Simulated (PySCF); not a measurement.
## Excited-state calculation of CH5ClGe

The run: excited-state calculation of CH5ClGe. Method and program: TDDFT PBE0/def2-SVPD, vertical, gas phase, core orbitals frozen in the response (PySCF 2.14.0).

The geometry comes from this level: GFN2-xTB.

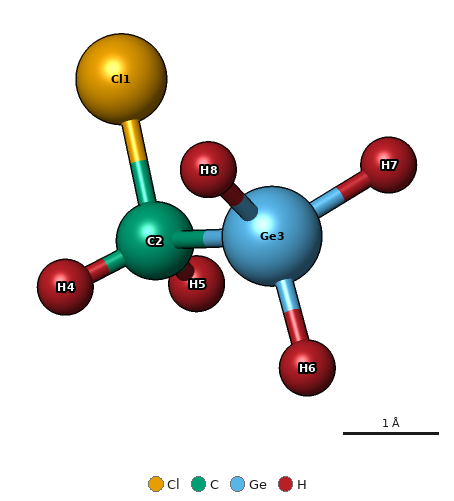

The structure (ball-and-stick view, seen at a tilt; atoms are numbered from 1 in the order of the input). Sticks mark near contacts.

The input
```
{"job": {"kind": "uv", "xc": "PBE0", "basis": "def2-SVPD", "nstates": 6, "ntriplets": 2}, "charge": 0, "multiplicity": 1}
Cl    -1.651688     1.235683     0.749039
C     -0.985450    -0.181595    -0.098734
Ge     0.975501     0.005963    -0.012635
H     -1.360454    -1.068069     0.407840
H     -1.379178    -0.166043    -1.112464
H      1.646196    -1.141119    -0.700607
H      1.369245     1.281173    -0.672394
H      1.394885     0.043419     1.415390
```

The first line tells a small driver script what to run in PySCF; the rest is the geometry in Å.

Hardware: 1 CPU thread, shared host.

Command:
```bash
OMP_NUM_THREADS=1 python <driver script> task.json out
```

Output
```
coarse grid: 31272 points
cycle   1  E = -2577.3911396248  dE = -5.378e-01  |g| = 3.719e-01  |ddm| = 3.045e+00
cycle   2  E = -2577.3915868412  dE = -4.472e-04  |g| = 3.907e-01  |ddm| = 6.074e-01
cycle   3  E = -2577.4091382426  dE = -1.755e-02  |g| = 1.869e-02  |ddm| = 3.619e-01
cycle   4  E = -2577.4091854068  dE = -4.716e-05  |g| = 1.147e-02  |ddm| = 3.233e-02
cycle   5  E = -2577.4092176829  dE = -3.228e-05  |g| = 3.252e-03  |ddm| = 1.734e-02
cycle   6  E = -2577.4092205001  dE = -2.817e-06  |g| = 5.017e-04  |ddm| = 5.059e-03
final grid: 62856 points
cycle   7  E = -2577.4091967999  dE =  4.920e-10  |g| = 5.775e-04  |ddm| = 2.275e-03
cycle   8  E = -2577.4091967295  dE =  7.039e-08  |g| = 7.757e-04  |ddm| = 1.646e-03
cycle   9  E = -2577.4091968886  dE = -1.591e-07  |g| = 7.048e-05  |ddm| = 9.319e-04
cycle  10  E = -2577.4091968899  dE = -1.369e-09  |g| = 5.600e-06  |ddm| = 9.761e-05
cycle  11  E = -2577.4091968899  dE =  0.000e+00  |g| = 1.237e-06  |ddm| = 9.440e-06
```

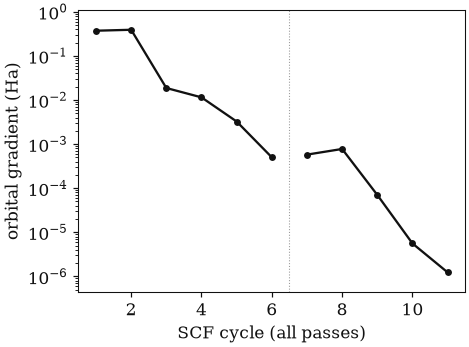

Convergence of the self-consistent field: orbital gradient against the SCF cycle. The dotted line marks the change from a coarse to the final integration grid. The first 6 cycles use a coarse grid, the final grid takes over at cycle 7, and the field converges after 11 cycles in all.

```
converged SCF energy = -2577.4091968899

Static polarisability (au): isotropic 57.753, principal 50.050 54.156 69.053

Singlet excitations
state   eV       nm        f      main configurations
  1   6.7042    184.9   0.02424   H->L 0.89
  2   7.2009    172.2   0.00185   H-1->L 0.85
  3   7.3707    168.2   0.01723   H->L+2 0.62, H->L+1 0.28, H->L 0.09
  4   7.6781    161.5   0.08189   H->L+1 0.67, H->L+2 0.30
  5   7.9044    156.9   0.01267   H-1->L+2 0.61, H-1->L+1 0.24, H-1->L 0.12
  6   8.2316    150.6   0.00065   H-1->L+1 0.66, H-1->L+2 0.29

Triplet excitations (Tamm-Dancoff, eV): 6.0344 6.5310
```

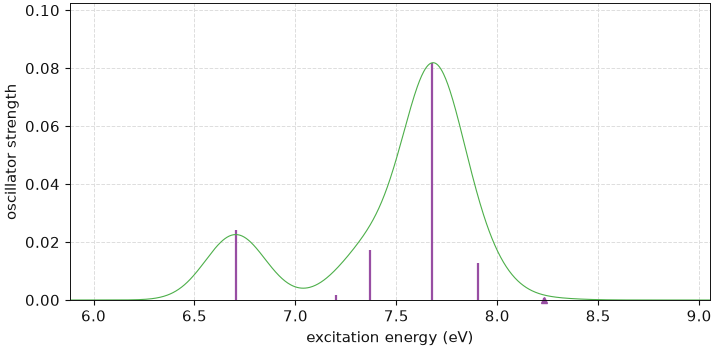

Computed excitations as sticks (degenerate states added up, dark ones marked on the axis), with a Gaussian envelope of 0.35 eV full width at half maximum, scaled to the tallest. Of the 6 states the lowest lies at 6.70 eV (f = 0.024); the strongest line is at 7.68 eV, or 161 nm (f = 0.082).

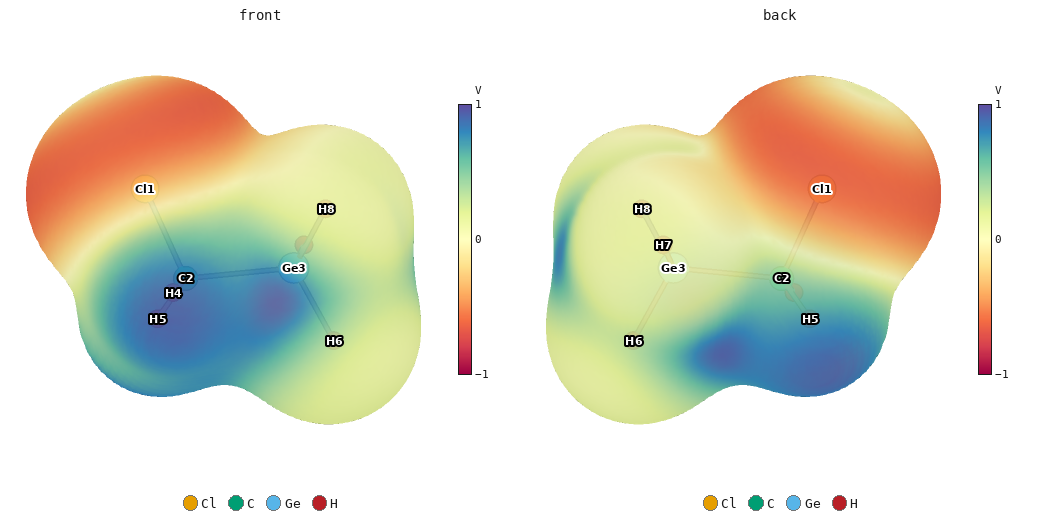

The electrostatic potential painted on the density surface at 0.001 e/bohr³, seen at a tilt and from behind; the colour scale runs from red (negative) to blue (positive). A positive charge is drawn to the negative regions and a negative charge to the positive ones. Its dipole moment is 1.75 D.

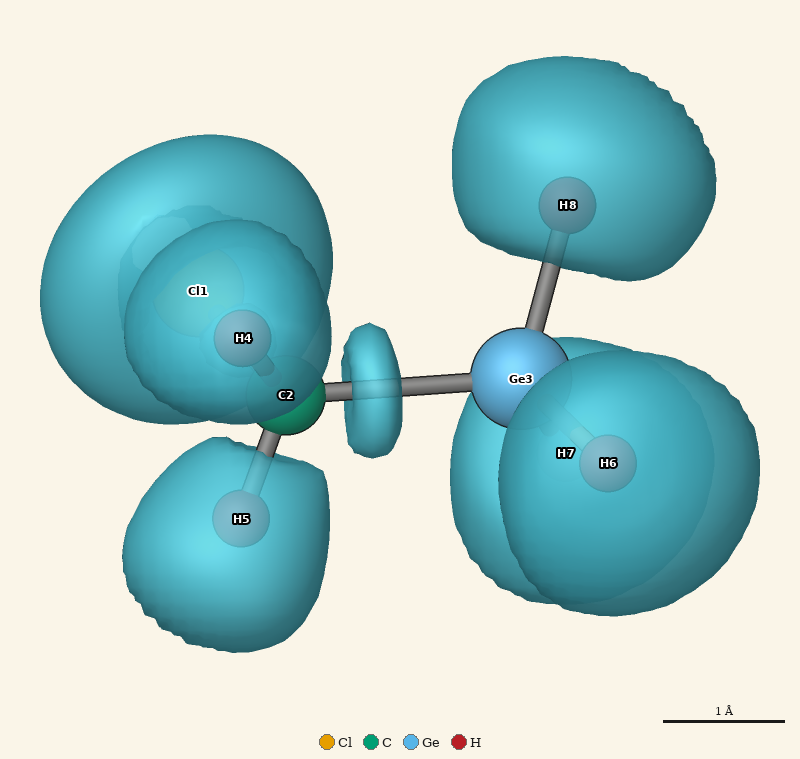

Isosurface of the ELF at 0.8 (cyan), seen at an oblique angle. Only the valence region is drawn (cores and ρ < 0.01 e/Å³ removed). Along the contacts the grid gives the following. C–Cl (1.78 Å): the ELF peaks at about 0.90 between the atoms (a shared electron pair). C–Ge (1.97 Å): the ELF peaks at about 0.95 in the valence shell of C, 0.7 Å from its nucleus, and is about 0.70 at the midpoint.

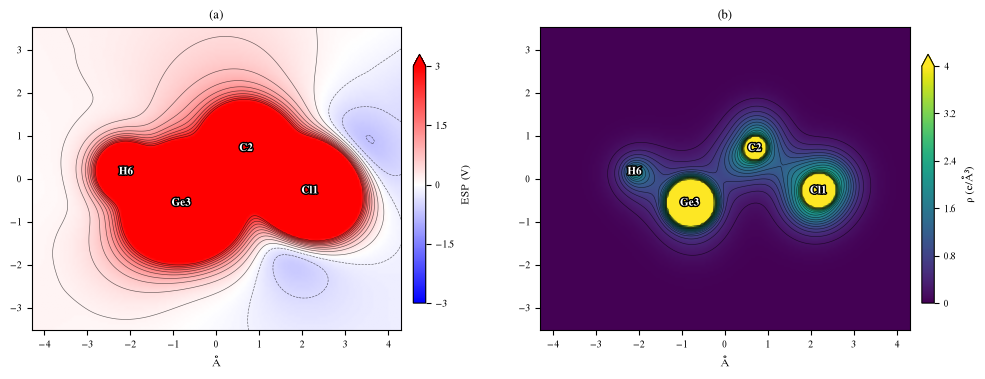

(a) electrostatic potential; (b) total electron density on the plane of atoms C2, Ge3 and H6. The section cuts through Cl, C, Ge and H sites. C–Cl (1.78 Å): ρ at the midpoint is about 1.3 e/Å³. Ge–H (1.50 Å): ρ is about 1.1 e/Å³ halfway, with its minimum of 0.95 e/Å³ about 0.9 Å from Ge.

Results in brief

```csv
quantity,value
outcome,converged
total energy,−2577.409197 hartree
HOMO,−8.06 eV
LUMO,0.07 eV
dipole moment,1.75 D
mean polarisability,57.75 a.u.
lowest singlet excitation,6.70 eV
wall time,9.4 s
peak memory,0.54 GiB
```

Spin–orbit coupling is left out, which matters for the heavy atoms.

Hardware: one thread of Arm Neoverse V2. The machine was shared with other jobs.
